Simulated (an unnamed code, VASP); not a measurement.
# Cross-check of PtSe2 between VASP and the unnamed code, part 2 of 2

Wanted: the spread between two codes on one cell, functional and k mesh. The cell is generated by rule, not measured, and may not be a known phase. The cell is taken from a series of VASP runs on this material, whose earlier steps may have relaxed, scaled or displaced it; both programs get it as it stands. Valence electrons are named where the data sets of a main pair hold unlike numbers.

VASP 6.6.1 and the unnamed code.

So far. Step 2 (VASP: band structure, PBE, spin-orbit coupling): The run ends at a pressure of -9.67 GPa.

The structure was built from a prototype and need not be the compound's stable phase.

### 3. The unnamed code: band structure, PBE, spin-orbit coupling

Level of this step: the unnamed code beside VASP: Kohn-Sham DFT, plane waves, PBE, spin-orbit coupling (unnamed code).

The unnamed code runs on its fully relativistic PAW (standard-fr) files.

The same cell, functional, mesh and smearing now go to the unnamed code, which takes its cutoff from its data sets.

input.yaml

```yaml
crystal:
  lattice:
    - [0.0, 3.27843, 3.27843]
    - [3.27843, 0.0, 3.27843]
    - [3.27843, 3.27843, 0.0]
  atoms:
    - { symbol: Pt, position: [0.0, 0.0, 0.0] }
    - { symbol: Se, position: [0.25, 0.25, 0.25] }
    - { symbol: Se, position: [0.75, 0.75, 0.75] }
hamiltonian:
  xc: pbe
  pseudopotentials: { kind: paw_fr }
magnetization:
  noncollinear: true
  spin_orbit: true
kpoints:
  mp_grid: { grid: [8, 8, 8] }
  band_path:
    path:
      - [0.0, 0.0, 0.0]
      - [0.16667, 0.0, 0.16667]
      - [0.33333, 0.0, 0.33333]
      - [0.5, 0.0, 0.5]
      - [0.5, 0.08333, 0.58333]
      - [0.5, 0.18333, 0.68333]
      - [0.5, 0.25, 0.75]
      - [0.45, 0.3, 0.75]
      - [0.40833, 0.34167, 0.75]
      - [0.35, 0.35, 0.7]
      - [0.225, 0.225, 0.45]
      - [0.075, 0.075, 0.15]
      - [0.03333, 0.03333, 0.03333]
      - [0.23333, 0.23333, 0.23333]
      - [0.4, 0.4, 0.4]
      - [0.51667, 0.46667, 0.51667]
      - [0.55833, 0.38333, 0.55833]
      - [0.60833, 0.28333, 0.60833]
      - [0.60833, 0.25, 0.64167]
      - [0.55833, 0.25, 0.69167]
      - [0.51667, 0.25, 0.73333]
      - [0.5, 0.3, 0.7]
      - [0.5, 0.38333, 0.61667]
      - [0.5, 0.48333, 0.51667]
      - [0.475, 0.475, 0.55]
      - [0.425, 0.425, 0.65]
      - [0.38333, 0.38333, 0.73333]
      - [0.59167, 0.18333, 0.59167]
      - [0.55, 0.1, 0.55]
      - [0.5, 0.0, 0.5]
    npoints: 1
scf:
  occupations: { method: gaussian, width: 0.02 }
  n_extra_bands: 14
output:
  forces: true
  stress: true
  eigenvalues: true
```

Launch:

```sh
> dft run input.yaml --threads 2 --pin off --max-ram 4608MiB --backend cpu --events-out ev --progress --plain --runs-dir out
```

Numbers of over 12 decimals in the logs are rounded to 6 here.

What it wrote:

```text
scf.n_extra_bands = 14 over 50 filled bands (N_el = 50.0): the run solves 64 bands
Engine: dft, aarch64-unknown-linux-gnu
Pseudopotentials: kind: paw_fr
Pseudopotential: Pt, paw_fr, valence charge 18, recommended cutoff 420 eV (normal), Pt.paw#standard-fr
Pseudopotential: Se, paw_fr, valence charge 16, recommended cutoff 420 eV (normal), Se.paw#standard-fr
Functional definition: PBE
  parameter kappa = 0.804
  parameter beta = 0.066725
  exchange = pbe_x(kappa = kappa, mu = beta*pi^2/3)
  correlation = pbe_c(beta = beta)
non-collinear run that drives no moment, with spin-orbit: no starting moment large enough to seed its density (crystal.atoms[].spin), no starting occupations that ask for one, no magnetisation constraint and no magnetic field, so the semilocal B_xc is pinned to zero
Crystal: 3 atoms, lattice volume = 70.474 Å³
Basis set: ecut = 420 eV, 1411 PW (Γ), exchange–correlation on 64×64×64 points (8 copies of the dense FFT grid, shifted against one another)
Bands: 64, of which v1, the nominal top of the filled ones, is band 50 counted from 1 (49 counted from 0)
Symmetry: 48 space group operations + 48 with time reversal
Magnetic group: BNS 225.117 (UNI 1619), of the structure as read, at distance tolerance 4.1e-5 Å
k-points: 29 of 512
Projection manifold: j_resolved (fully-relativistic pseudo-atomic orbitals)
Non-local potential: Pt, projectors of the file, l = 0: 3, l = 1: 4, l = 2: 4, l = 3: 2
Non-local potential: Se, projectors of the file, l = 0: 2, l = 1: 4, l = 2: 6, l = 3: 2
PAW form: soft (Blöchl's): semilocal exchange-correlation on the pseudo side does not see the compensation charge
PAW one-centre angular grid: Pt, 590 points (default); XC on 64 Gauss nodes
PAW one-centre angular grid: Se, 590 points (default); XC on 96 Gauss nodes
Initial density: superposition of atomic densities (chi_scale 0.1, normalization cell, long waves kept (reshape's long-wave potential 0.00 eV rms))
Initial wavefunctions: pseudopotential atomic-orbital guess
Functional: x = pbe(κ = 0.804, μ = 0.219515), c = pbe(β = 0.066725)
SCF iter   1: F=—  HF=-23495.657785 eV  |F-HF|=—  |Δ(HF+E_count)|=         —  Δρ=2.68e-2  dr2=4.92e-1  dr2_m=0.00e0 (ungated)  ethr=3.10e-3  |M|=0.00e0 ∫|m|=0.00e0 μB  |m|>n=0.0e0 m-floor=0.0e0 τ_xc=0.0e0  β_m=0.30  ⟨swp⟩=6.5  Hψ=3880  notcnv=0  defer=24
preconditioner: auto → Kerker (q_TF=auto, 2.577 Å⁻¹)  [metal: Δε(μ)=0.004 eV  Ē_g=9.908 eV  σ=0.020 eV  W_gap=0.12  n_scr=14 (ndim 8)  ℏωp=20.7 eV  f_vac=0.073  D(μ)=10.14/eV (n_scr^D=168)]
spin=Noncollinear: Kerker preconditioning applied to the charge; magnetization (m_x, m_y, m_z) channels mix plain (no charge-response kernel on spin).
SCF iter   2: F=—  HF=-23495.603353 eV  |F-HF|=—  |Δ(HF+E_count)|=   5.44e-2  Δρ=2.10e-2  dr2=2.76e-1  dr2_m=0.00e0 (ungated)  ethr=9.84e-4  |M|=0.00e0 ∫|m|=0.00e0 μB  |m|>n=0.0e0 m-floor=0.0e0 τ_xc=0.0e0  β_m=0.65  ⟨swp⟩=1.9  Hψ=1102  notcnv=0  defer=228
SCF iter   3: F=—  HF=-23495.539372 eV  |F-HF|=—  |Δ(HF+E_count)|=   6.40e-2  Δρ=5.51e-3  dr2=3.85e-2  dr2_m=0.00e0 (ungated)  ethr=5.52e-4  |M|=0.00e0 ∫|m|=0.00e0 μB  |m|>n=0.0e0 m-floor=0.0e0 τ_xc=0.0e0  β_m=0.60  ⟨swp⟩=2.1  Hψ=1195  notcnv=0  defer=228
SCF iter   4: F=—  HF=-23495.534650 eV  |F-HF|=—  |Δ(HF+E_count)|=   4.72e-3  Δρ=1.83e-3  dr2=1.85e-3  dr2_m=0.00e0 (ungated)  ethr=7.69e-5  |M|=0.00e0 ∫|m|=0.00e0 μB  |m|>n=0.0e0 m-floor=0.0e0 τ_xc=0.0e0  β_m=0.80  ⟨swp⟩=2.3  Hψ=1169  notcnv=0  defer=232
SCF iter   5: F=—  HF=-23495.535410 eV  |F-HF|=—  |Δ(HF+E_count)|=   7.59e-4  Δρ=6.17e-4  dr2=6.74e-4  dr2_m=0.00e0 (ungated)  ethr=3.69e-6  |M|=0.00e0 ∫|m|=0.00e0 μB  |m|>n=0.0e0 m-floor=0.0e0 τ_xc=0.0e0  β_m=0.84  ⟨swp⟩=2.0  Hψ=1141  notcnv=0  defer=232
SCF iter   6: F=—  HF=-23495.535661 eV  |F-HF|=—  |Δ(HF+E_count)|=   2.51e-4  Δρ=3.31e-4  dr2=1.70e-4  dr2_m=0.00e0 (ungated)  ethr=1.35e-6  |M|=0.00e0 ∫|m|=0.00e0 μB  |m|>n=0.0e0 m-floor=0.0e0 τ_xc=0.0e0  β_m=0.92  ⟨swp⟩=2.1  Hψ=962  notcnv=0  defer=232
SCF iter   7: F=—  HF=-23495.535884 eV  |F-HF|=—  |Δ(HF+E_count)|=   2.23e-4  Δρ=1.63e-4  dr2=2.65e-5  dr2_m=0.00e0 (ungated)  ethr=3.39e-7  |M|=0.00e0 ∫|m|=0.00e0 μB  |m|>n=0.0e0 m-floor=0.0e0 τ_xc=0.0e0  β_m=0.88  ⟨swp⟩=2.6  Hψ=1432  notcnv=0  defer=232
SCF iter   8: F=—  HF=-23495.535895 eV  |F-HF|=—  |Δ(HF+E_count)|=   1.12e-5  Δρ=5.22e-5  dr2=1.38e-6  dr2_m=0.00e0 (ungated)  ethr=5.30e-8  |M|=0.00e0 ∫|m|=0.00e0 μB  |m|>n=0.0e0 m-floor=0.0e0 τ_xc=0.0e0  β_m=0.94  ⟨swp⟩=2.0  Hψ=1483  notcnv=0  defer=232
SCF iter   9: F=-23495.535902 eV  HF=-23495.535902 eV  |F-HF|=1.87e-7  |Δ(HF+E_count)|=   6.54e-6  Δρ=9.20e-6  dr2=4.38e-8  dr2_m=0.00e0 (ungated)  ethr=2.00e-10  |M|=0.00e0 ∫|m|=0.00e0 μB  |m|>n=0.0e0 m-floor=0.0e0 τ_xc=0.0e0  ⟨swp⟩=8.9  Hψ=4509  notcnv=0
SCF 1 converged in 9 iterations: F = -23495.535902 eV  dr2 = 4.38e-8
  greatest PAW one-centre occupation: 1.000 electrons in one spin orbital (limit 2), on the Pt atom at site 0 (counted from 0), in its partial waves of l = 0
NSCF: frozen V_eff on 30 k-points
SCF converged after 9 iterations
Magnetization: |M| = 0.0000 μB,  M = (+0.0000, +0.0000, +0.0000) μB
Absolute magnetization: 0.0000 μB (∫|m|)
  site 0: m = (+0.0000, +0.0000, +0.0000) μB, |m| = 0.0000 μB  (R = 1.17 Å)
  site 1: m = (+0.0000, +0.0000, +0.0000) μB, |m| = 0.0000 μB  (R = 1.17 Å)
  site 2: m = (+0.0000, +0.0000, +0.0000) μB, |m| = 0.0000 μB  (R = 1.17 Å)
Free energy (F): -23495.535902 eV
Harris-Foulkes:  -23495.535902 eV  (|F-HF|=1.87e-7)
Internal energy: -23495.533595 eV  (E = F + TS)
E sigma→0 (E₀):  -23495.534749 eV
Entropy (-TS):   -0.002307 eV (-0.769 meV/atom)
Fermi energy:    10.960128 eV
--- Per-component energies (eV) ---
  E_band       = -1069.352213
  E_kinetic    = 863.514016
  E_local      = -6915.850344  (includes V_loc(G=0)·N_el)
  E_nonlocal   = -998.177073
  E_hartree    = 3162.055380
  E_xc         = -465.136222
  E_vxc        = -492.426389  (∫ρ·V_xc dr)
  E_paw        = -13306.061252  (= ΣΔE_a)
  E_vpaw       = 149.476545  (= ΣTr[D̂ρ^β])
  E_aug_tail   = -0.001061  (compensation charges beyond the density's cutoff)
  E_ewald      = -5835.877039
  E_smearing   = -0.002307  (= −TS)
  E_closure    = 0.000000  (closes the sum)
  Σ components = -23495.535902   (vs F -23495.535902, Δ=0.00e0)
--- Forces (eV/Å), atoms counted from 1 ---
  atom   1  Pt    -0.00000000    -0.00000000     0.00000000
  atom   2  Se    -0.00000000    -0.00000000    -0.00000000
  atom   3  Se    -0.00000000    -0.00000000    -0.00000000
  max |Σ_I F_I| component: 5.55e-17 eV/Å
--- Stress (GPa, compression-positive) ---
       -9.645700      -0.000000      -0.000000
       -0.000000      -9.645700      -0.000000
       -0.000000       0.000000      -9.645700
  P = ⅓ Tr σ = -9.6457 GPa (-96.457 kbar)
--- Band table (eV; the first three rows and the last of 29) ---
  k-point 0: bands = [... 46 lower, 10.0544, 10.0544, 10.9209, 10.9209, 10.9209, 10.9209, 11.2604, 11.2604, ... 10 higher]
  k-point 1: bands = [... 46 lower, 9.8714, 9.8714, 10.7157, 10.7157, 10.8770, 10.8770, 11.1960, 11.1960, ... 10 higher]
  k-point 2: bands = [... 46 lower, 9.3379, 9.3379, 10.0507, 10.0507, 10.8653, 10.8653, 11.2477, 11.2477, ... 10 higher]
  k-point 28: bands = [... 46 lower, 9.5535, 9.5535, 9.7438, 9.7438, 11.0065, 11.0065, 12.3208, 12.3208, ... 10 higher]
```

Wall time 42 s (2 threads of Arm Neoverse N1, shared host); peak memory 0.62 GiB; 82 s of CPU time.

### 4. Side by side

Known differences besides the potentials themselves: spin-orbit coupling enters by fully relativistic files in the unnamed code and inside the spheres in VASP; the data sets hold 50 valence electrons in the unnamed code (on its fully relativistic PAW (standard-fr) files) and 22 in VASP; the cutoff is 420 eV in the unnamed code and 400 eV in VASP. Total energies have different zeros and are not compared.

The two programs side by side:

| quantity | unnamed code | VASP | difference |
| --- | --- | --- | --- |
| pressure (GPa) | -9.65 | -9.67 | +0.02 |

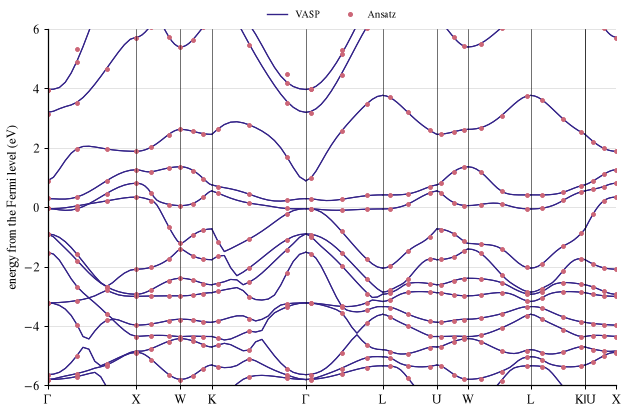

Bands from VASP (lines) and levels from the unnamed code (dots). Dots without a line are higher empty bands that the VASP plot leaves out.

Levels from 3 eV below to 2 eV above the Fermi level differ by 7 meV r.m.s. and 28 meV at most; each VASP level is matched to the nearest of the unnamed code, which flatters the figure a little. The unnamed code's pressure holds a Pulay correction of 0.02 GPa; VASP's holds none.

### 5. What came out

```yaml
r_m_s_difference_of_levels_near_the_fermi_level_band_structure_pbe_spin_orbit_coupling: 6.8 meV
```

**Reading.** The r.m.s. difference of levels near the Fermi level is 6.8 meV (band structure, PBE, spin-orbit coupling), within the 80 meV picked in this series as the mark of a large difference. The data sets hold unlike numbers of valence electrons (50 in the unnamed code and 22 in VASP), so part of the differences comes from the potentials. 1 further run of this series is not shown here. How closely two codes agree says nothing of how well the functional describes the real material.

[Lines on the potential files, build, host, timing and source positions are cut from VASP's logs without a mark.]

[Logs are printed without paths, hosts, clocks, repeated set-up lines and the standing remarks that a program may print on its own settings, such as how far it seeks lower states.]

[Hosts, paths, dates, database ids (printed as entryN), source tags and the programs' standing remarks are cut or masked in the printed files.]
